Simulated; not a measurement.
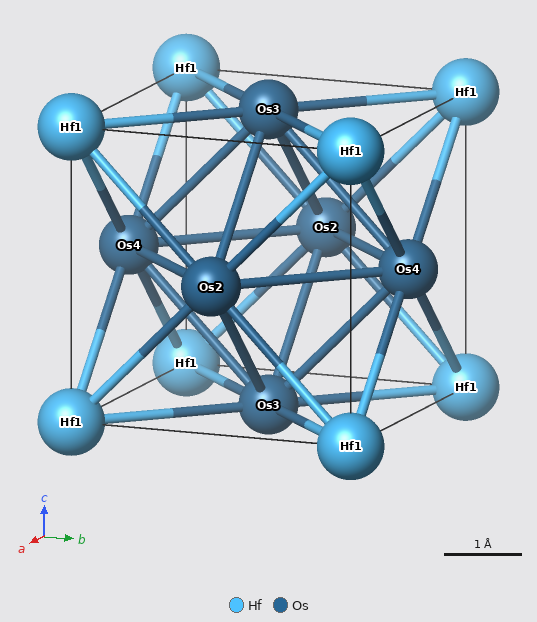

Figure 1. The structure as given in the input (ball-and-stick view of the cell of the calculation, seen slightly off an axis; atoms are numbered from 1 in the order of the input). Near neighbours in the crystal (not all of them lie inside the picture): Hf has 12 Os at 2.78 Å; Os has 4 Hf at 2.78 Å and 8 Os at 2.78 Å.

## HfOs3: elastic-constant calculation (part 1 of 2)

The run: elastic-constant calculation of HfOs3 (Pm-3m, 4 atoms in the cell). Method and program: DFT PBEsol, scalar-relativistic, plane waves, PAW, no spin polarisation.

The structure was built on a prototype by a generator; it need not be a known phase. It belongs to a series of runs on one base structure; here: elastic constants, atoms relaxed. Figures and captions count atoms from 1; the log counts them from 0 in places.

Input file:
```yaml
crystal:
  lattice:
    - [3.9338218181, 0.0, 0.0]
    - [0.0, 3.9338218181, 0.0]
    - [0.0, 0.0, 3.9338218181]
  atoms:
    - { symbol: Hf, position: [0.0, 0.0, 0.0] }
    - { symbol: Os, position: [0.0, 0.5, 0.5] }
    - { symbol: Os, position: [0.5, 0.5, 0.0] }
    - { symbol: Os, position: [0.5, 0.0, 0.5] }
basis:
  ecutwfc: 420
  ecutrho_ratio: 4
kpoints:
  mp_grid: { grid: [8, 8, 8] }
hamiltonian:
  xc: pbesol
scf:
  occupations: { method: gaussian, width: 0.05 }
output:
  forces: true
  stress: true
  eigenvalues: true
elastic:
  mode: relaxed_ion
  stencil: two_point
```

Output:
```
Engine: dft, aarch64-unknown-linux-gnu
Pseudopotentials: kind: paw
Pseudopotential: Hf, paw, valence charge 26, recommended cutoff 420 eV (normal), Hf.paw
Pseudopotential: Os, paw, valence charge 16, recommended cutoff 420 eV (normal), Os.paw
Functional definition: PBEsol
  exchange = pbesol_x
  correlation = pbesol_c
Crystal: 4 atoms, lattice volume = 60.876 Å³
Basis set: ecut = 420 eV, 1213 PW (Γ), exchange–correlation on 54×54×54 points (8 copies of the dense FFT grid, shifted against one another)
Bands: 45, of which v1, the nominal top of the filled ones, is band 37 counted from 1 (36 counted from 0)
Symmetry: 48 space group operations
Space group: Pm-3m (ITA 221), of the structure as read, at distance tolerance 3.9e-5 Å
k-points: 35 of 512
Non-local potential: Hf, projectors of the file, l = 0: 3, l = 1: 2, l = 2: 2, l = 3: 3
Non-local potential: Os, projectors of the file, l = 0: 3, l = 1: 2, l = 2: 2, l = 3: 1
PAW form: soft (Blöchl's): semilocal exchange-correlation on the pseudo side does not see the compensation charge
PAW frozen core: Hf, regenerated for the run's functional, and the local potential with it (the file was generated under x = pbe(κ = 0.804, μ = 0.2195149727645171), c = pbe(β = 0.06672455060314922))
PAW frozen core: Os, regenerated for the run's functional, and the local potential with it (the file was generated under x = pbe(κ = 0.804, μ = 0.2195149727645171), c = pbe(β = 0.06672455060314922))
PAW one-centre angular grid: Hf, 590 points (default); XC on 64 Gauss nodes
PAW one-centre angular grid: Os, 590 points (default); XC on 64 Gauss nodes
Initial density: superposition of atomic densities (neutral atoms: chi_scale 0, normalization atom), corrected by the library's trained network
Initial wavefunctions: pseudopotential atomic-orbital guess
Functional: x = pbesol(κ = 0.804, μ = 0.12345679012345678), c = pbesol(β = 0.046)
SCF iter   1: F=—  HF=-49351.386686 eV  |F-HF|=—  |Δ(HF+E_count)|=         —  Δρ=6.34e-3  dr2=1.08e-2  ethr=1.77e-3  ⟨swp⟩=5.2  Hψ=4782  notcnv=0  defer=1
preconditioner: auto → Kerker (q_TF=auto, 2.819 Å⁻¹)  [metal: Δε(μ)=0.036 eV  Ē_g=11.714 eV  σ=0.050 eV  W_gap=0.39  n_scr=26 (ndim 8)  ℏωp=33.0 eV  f_vac=0.000  D(μ)=4.45/eV (n_scr^D=56)]
SCF iter   2: F=—  HF=-49351.387251 eV  |F-HF|=—  |Δ(HF+E_count)|=   5.65e-4  Δρ=3.53e-3  dr2=4.38e-3  ethr=1.46e-5  ⟨swp⟩=2.0  Hψ=2215  notcnv=0  defer=34
SCF iter   3: F=—  HF=-49351.386904 eV  |F-HF|=—  |Δ(HF+E_count)|=   3.47e-4  Δρ=4.88e-4  dr2=1.18e-4  ethr=5.92e-6  ⟨swp⟩=2.1  Hψ=2071  notcnv=0  defer=34
SCF iter   4: F=—  HF=-49351.386772 eV  |F-HF|=—  |Δ(HF+E_count)|=   1.32e-4  Δρ=3.37e-4  dr2=7.37e-5  ethr=1.59e-7  ⟨swp⟩=2.1  Hψ=2374  notcnv=0  defer=34
SCF iter   5: F=—  HF=-49351.386787 eV  |F-HF|=—  |Δ(HF+E_count)|=   1.48e-5  Δρ=6.97e-5  dr2=3.64e-6  ethr=9.97e-8  ⟨swp⟩=2.0  Hψ=2685  notcnv=0  defer=34
SCF iter   6: F=—  HF=-49351.386787 eV  |F-HF|=—  |Δ(HF+E_count)|=   6.81e-8  Δρ=1.94e-5  dr2=1.64e-7  ethr=4.91e-9  ⟨swp⟩=2.0  Hψ=1966  notcnv=0  defer=34
SCF iter   7: F=—  HF=-49351.386787 eV  |F-HF|=—  |Δ(HF+E_count)|=   3.68e-8  Δρ=3.55e-6  dr2=7.78e-9  ethr=2.21e-10  ⟨swp⟩=2.0  Hψ=2197  notcnv=0  defer=34
SCF iter   8: F=—  HF=-49351.386787 eV  |F-HF|=—  |Δ(HF+E_count)|=   1.06e-9  Δρ=8.69e-7  dr2=4.95e-10  ethr=1.05e-11  ⟨swp⟩=2.0  Hψ=2619  notcnv=0  defer=34
SCF iter   9: F=—  HF=-49351.386787 eV  |F-HF|=—  |Δ(HF+E_count)|=  3.78e-10  Δρ=1.85e-7  dr2=1.30e-11  ethr=6.69e-13 (applied; sched 1.00e-12)  ⟨swp⟩=2.0  Hψ=2645  notcnv=0  defer=34
SCF iter  10: F=—  HF=-49351.386787 eV  |F-HF|=—  |Δ(HF+E_count)|=  7.28e-12  Δρ=4.94e-8  dr2=1.36e-12  ethr=1.76e-14 (applied; sched 1.00e-12)  ⟨swp⟩=2.0  Hψ=2387  notcnv=0  defer=57
SCF iter  11: F=-49351.386787 eV  HF=-49351.386787 eV  |F-HF|=0.00e0  |Δ(HF+E_count)|=  7.28e-12  Δρ=8.00e-9  dr2=2.86e-14  ethr=1.00e-12  ⟨swp⟩=6.4  Hψ=6649  notcnv=0
SCF 1 converged in 11 iterations: F = -49351.386787 eV  dr2 = 2.86e-14
  greatest PAW one-centre occupation: 1.000 electrons in one spin orbital (limit 2), on the Os atom at site 1 (counted from 0), in its partial waves of l = 0
Crystal: 4 atoms, lattice volume = 60.754 Å³
Symmetry: 16 space group operations
k-points: 75 of 512
Initial density: handed on by an earlier stage of this run
Initial wavefunctions: those handed on with the density
iter 1 solved again at ethr=4.33e-7 eV; its pass at ethr=3.10e-3 eV (dr2=3.21e-4 eV) is discarded
SCF iter   1: F=—  HF=-49351.386495 eV  |F-HF|=—  |Δ(HF+E_count)|=         —  Δρ=5.07e-4  dr2=2.92e-4  ethr=4.33e-7  ⟨swp⟩=2.1  Hψ=12486  notcnv=0  defer=113
preconditioner: auto → Kerker (q_TF=auto, 2.819 Å⁻¹)  [metal: Δε(μ)=0.019 eV  Ē_g=11.721 eV  σ=0.050 eV  W_gap=0.21  n_scr=26 (ndim 8)  ℏωp=33.0 eV  f_vac=0.000  D(μ)=4.61/eV (n_scr^D=56)]
SCF iter   2: F=—  HF=-49351.386466 eV  |F-HF|=—  |Δ(HF+E_count)|=   2.90e-5  Δρ=2.80e-4  dr2=1.02e-4  ethr=3.94e-7  ⟨swp⟩=1.1  Hψ=3270  notcnv=0  defer=113
SCF iter   3: F=—  HF=-49351.386448 eV  |F-HF|=—  |Δ(HF+E_count)|=   1.83e-5  Δρ=6.10e-5  dr2=4.99e-6  ethr=1.38e-7  ⟨swp⟩=2.1  Hψ=4597  notcnv=0  defer=113
SCF iter   4: F=—  HF=-49351.386484 eV  |F-HF|=—  |Δ(HF+E_count)|=   3.66e-5  Δρ=3.68e-5  dr2=1.08e-6  ethr=6.74e-9  ⟨swp⟩=2.0  Hψ=5635  notcnv=0  defer=113
SCF iter   5: F=—  HF=-49351.386484 eV  |F-HF|=—  |Δ(HF+E_count)|=   1.99e-7  Δρ=1.08e-5  dr2=6.23e-8  ethr=1.45e-9  ⟨swp⟩=2.0  Hψ=5782  notcnv=0  defer=113
SCF iter   6: F=—  HF=-49351.386484 eV  |F-HF|=—  |Δ(HF+E_count)|=   1.52e-8  Δρ=2.04e-6  dr2=4.19e-9  ethr=8.42e-11  ⟨swp⟩=2.0  Hψ=4189  notcnv=0  defer=113
SCF iter   7: F=—  HF=-49351.386484 eV  |F-HF|=—  |Δ(HF+E_count)|=  5.17e-10  Δρ=6.70e-7  dr2=4.55e-10  ethr=5.66e-12  ⟨swp⟩=2.0  Hψ=5594  notcnv=0  defer=113
SCF iter   8: F=—  HF=-49351.386484 eV  |F-HF|=—  |Δ(HF+E_count)|=  5.82e-11  Δρ=1.62e-7  dr2=1.69e-11  ethr=6.15e-13 (applied; sched 1.00e-12)  ⟨swp⟩=2.0  Hψ=5731  notcnv=0  defer=113
SCF iter   9: F=—  HF=-49351.386484 eV  |F-HF|=—  |Δ(HF+E_count)|=  7.28e-12  Δρ=2.98e-8  dr2=5.19e-13  ethr=2.28e-14 (applied; sched 1.00e-12)  ⟨swp⟩=2.0  Hψ=4711  notcnv=0  defer=114
SCF iter  10: F=-49351.386484 eV  HF=-49351.386484 eV  |F-HF|=1.46e-11  |Δ(HF+E_count)|=  7.28e-12  Δρ=6.49e-9  dr2=3.09e-14  ethr=1.00e-12  ⟨swp⟩=4.0  Hψ=11167  notcnv=0
SCF 2 converged in 10 iterations: F = -49351.386484 eV  dr2 = 3.09e-14
Crystal: 4 atoms, lattice volume = 60.997 Å³
iter 1 solved again at ethr=5.49e-10 eV; its pass at ethr=3.10e-3 eV (dr2=4.06e-7 eV) is discarded
SCF iter   1: F=—  HF=-49351.386445 eV  |F-HF|=—  |Δ(HF+E_count)|=         —  Δρ=7.97e-5  dr2=4.05e-7  ethr=5.49e-10  ⟨swp⟩=1.9  Hψ=12048  notcnv=0  defer=114
preconditioner: auto → Kerker (q_TF=auto, 2.818 Å⁻¹)  [metal: Δε(μ)=0.014 eV  Ē_g=11.700 eV  σ=0.050 eV  W_gap=0.16  n_scr=26 (ndim 8)  ℏωp=32.9 eV  f_vac=0.000  D(μ)=4.66/eV (n_scr^D=56)]
SCF iter   2: F=—  HF=-49351.386486 eV  |F-HF|=—  |Δ(HF+E_count)|=   4.12e-5  Δρ=4.00e-5  dr2=9.91e-8  ethr=5.47e-10  ⟨swp⟩=1.0  Hψ=3262  notcnv=0  defer=114
SCF iter   3: F=—  HF=-49351.386487 eV  |F-HF|=—  |Δ(HF+E_count)|=   8.44e-8  Δρ=1.98e-6  dr2=1.21e-9  ethr=1.34e-10  ⟨swp⟩=1.9  Hψ=3635  notcnv=0  defer=114
SCF iter   4: F=—  HF=-49351.386487 eV  |F-HF|=—  |Δ(HF+E_count)|=  2.76e-10  Δρ=4.26e-7  dr2=8.09e-11  ethr=1.64e-12  ⟨swp⟩=2.1  Hψ=4335  notcnv=0  defer=114
SCF iter   5: F=—  HF=-49351.386487 eV  |F-HF|=—  |Δ(HF+E_count)|=  7.28e-12  Δρ=1.16e-7  dr2=8.33e-12  ethr=1.09e-13 (applied; sched 1.00e-12)  ⟨swp⟩=2.0  Hψ=5053  notcnv=0  defer=114
SCF iter   6: F=—  HF=-49351.386487 eV  |F-HF|=—  |Δ(HF+E_count)|=  1.46e-11  Δρ=6.60e-8  dr2=2.16e-12  ethr=1.13e-14 (applied; sched 1.00e-12)  ⟨swp⟩=2.1  Hψ=5782  notcnv=0  defer=114
SCF iter   7: F=—  HF=-49351.386487 eV  |F-HF|=—  |Δ(HF+E_count)|=  7.28e-12  Δρ=2.26e-8  dr2=2.43e-13  ethr=2.92e-15 (applied; sched 1.00e-12)  ⟨swp⟩=2.0  Hψ=5419  notcnv=0  defer=114
SCF iter   8: F=-49351.386487 eV  HF=-49351.386487 eV  |F-HF|=2.91e-11  |Δ(HF+E_count)|=  2.18e-11  Δρ=3.96e-9  dr2=7.47e-15  ethr=1.00e-12  ⟨swp⟩=4.0  Hψ=9902  notcnv=0
SCF 3 converged in 8 iterations: F = -49351.386487 eV  dr2 = 7.47e-15
  greatest PAW one-centre occupation: 1.000 electrons in one spin orbital (limit 2), on the Os atom at site 3 (counted from 0), in its partial waves of l = 0
Symmetry: 8 space group operations
k-points: 105 of 512
iter 1 solved again at ethr=2.51e-8 eV; its pass at ethr=3.10e-3 eV (dr2=1.86e-5 eV) is discarded
SCF iter   1: F=—  HF=-49351.386616 eV  |F-HF|=—  |Δ(HF+E_count)|=         —  Δρ=2.60e-4  dr2=3.13e-5  ethr=2.51e-8  ⟨swp⟩=3.0  Hψ=18808  notcnv=0  defer=153
preconditioner: auto → Kerker (q_TF=auto, 2.819 Å⁻¹)  [metal: Δε(μ)=0.003 eV  Ē_g=11.709 eV  σ=0.050 eV  W_gap=0.04  n_scr=26 (ndim 8)  ℏωp=33.0 eV  f_vac=0.000  D(μ)=4.67/eV (n_scr^D=56)]
SCF iter   2: F=—  HF=-49351.386650 eV  |F-HF|=—  |Δ(HF+E_count)|=   3.43e-5  Δρ=1.44e-4  dr2=1.06e-5  ethr=2.51e-8  ⟨swp⟩=1.1  Hψ=4583  notcnv=0  defer=153
SCF iter   3: F=—  HF=-49351.386647 eV  |F-HF|=—  |Δ(HF+E_count)|=   2.41e-6  Δρ=2.19e-5  dr2=2.07e-7  ethr=1.44e-8  ⟨swp⟩=2.0  Hψ=5759  notcnv=0  defer=153
SCF iter   4: F=—  HF=-49351.386648 eV  |F-HF|=—  |Δ(HF+E_count)|=   1.07e-6  Δρ=3.20e-6  dr2=2.52e-9  ethr=2.80e-10  ⟨swp⟩=2.2  Hψ=6558  notcnv=0  defer=153
SCF iter   5: F=—  HF=-49351.386648 eV  |F-HF|=—  |Δ(HF+E_count)|=   1.16e-9  Δρ=1.62e-6  dr2=1.07e-9  ethr=3.40e-12  ⟨swp⟩=2.3  Hψ=8215  notcnv=0  defer=153
SCF iter   6: F=—  HF=-49351.386648 eV  |F-HF|=—  |Δ(HF+E_count)|=   2.55e-9  Δρ=2.64e-7  dr2=2.54e-11  ethr=1.45e-12  ⟨swp⟩=2.1  Hψ=8095  notcnv=0  defer=153
SCF iter   7: F=—  HF=-49351.386648 eV  |F-HF|=—  |Δ(HF+E_count)|=  7.28e-12  Δρ=4.85e-8  dr2=1.25e-12  ethr=3.43e-14 (applied; sched 1.00e-12)  ⟨swp⟩=2.7  Hψ=6966  notcnv=0  defer=156
SCF iter   8: F=-49351.386648 eV  HF=-49351.386648 eV  |F-HF|=1.46e-11  |Δ(HF+E_count)|=    0.00e0  Δρ=7.92e-9  dr2=3.03e-14  ethr=1.00e-12  ⟨swp⟩=4.0  Hψ=15713  notcnv=0
SCF 4 converged in 8 iterations: F = -49351.386648 eV  dr2 = 3.03e-14
iter 1 solved again at ethr=1.10e-10 eV; its pass at ethr=3.10e-3 eV (dr2=8.17e-8 eV) is discarded
```

Run time: the PBEsol elastic-constant run behind this (4 atoms in its input) took 29 s (wall time) on 4 threads (processor not recorded). The program was a development build.
